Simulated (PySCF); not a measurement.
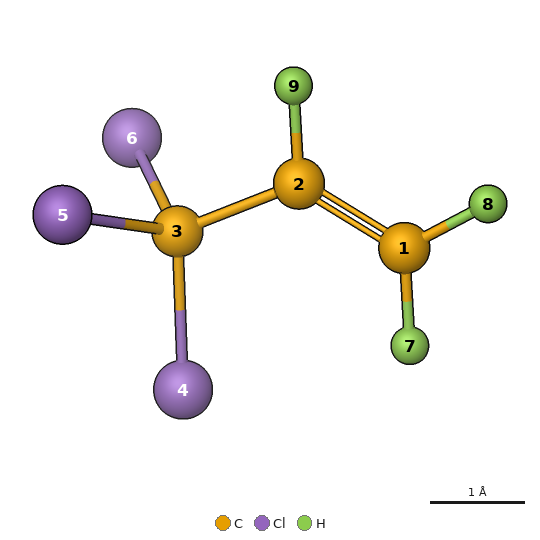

Orthographic view with a scale bar. Computed geometry: PBE0-D3(BJ)/def2-SVP optimisation. No frequency run is at hand to confirm it as a minimum.

Give an XYZ file in the frame of the picture: x to the right, y up, z towards the viewer, origin at the mean of the atomic positions.

```xyz
9
C3H3Cl3
C    1.42  -0.23   0.33
C    0.29   0.46   0.22
C   -1.02  -0.05  -0.30
Cl  -0.96  -1.75  -0.81
Cl  -2.25   0.13   0.98
Cl  -1.50   0.95  -1.70
H    1.48  -1.28   0.03
H    2.32   0.25   0.73
H    0.23   1.51   0.53
```

The PBE0-D3(BJ)/def2-SVP geometry optimisation behind this (9 atoms in its input) needed 44 s on one thread (processor not recorded).
